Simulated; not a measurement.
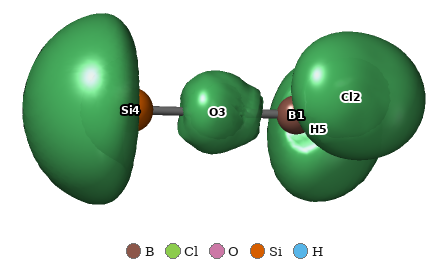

BClHOSi (SMILES [Si]=[O+]BCl) (charge +1). Isosurface of the ELF at 0.8 (green), seen from one side. Core shells and regions of very low density are left out.

Geometry: PBE0-D3(BJ)/def2-SVP.

These are results of isolated molecule in a Gaussian basis; Kohn-Sham density functional theory, functional PBE0, not measurements.

```xyz
5

B     0.2772   -0.4891    1.2083
Cl    0.5658    0.5798    2.5029
O    -1.0267   -1.0486    1.1003
Si   -2.4650   -1.6732    0.9711
H     1.0755   -0.8120    0.3797
```

### What do the ELF domains correspond to?

The ELF exceeds this value in one region around a hydrogen nucleus, one region on Cl in which the atom's valence shell and bonds are merged, one region on O in which the atom's valence shell and bonds are merged and one lobe on Si, pointing away from the bonds (lone pairs).

Values along some short contacts:
B–O (1.42 Å): the ELF peaks at about 0.90 between the atoms; a shared but strongly polarised pair. Si–O (1.57 Å): the ELF peaks at about 0.85 between the atoms, as expected for a polar covalent bond.

The run behind this (5 atoms in its input) took 3.6 s of wall time on one thread of Intel Xeon 6975P-C (Granite Rapids). The command was `dft run input.yaml --threads 1 --pin off --max-ram 2610MiB --events-out events.jsonl --progress --plain --runs-dir runs`. The host was shared, and the program was a development build.
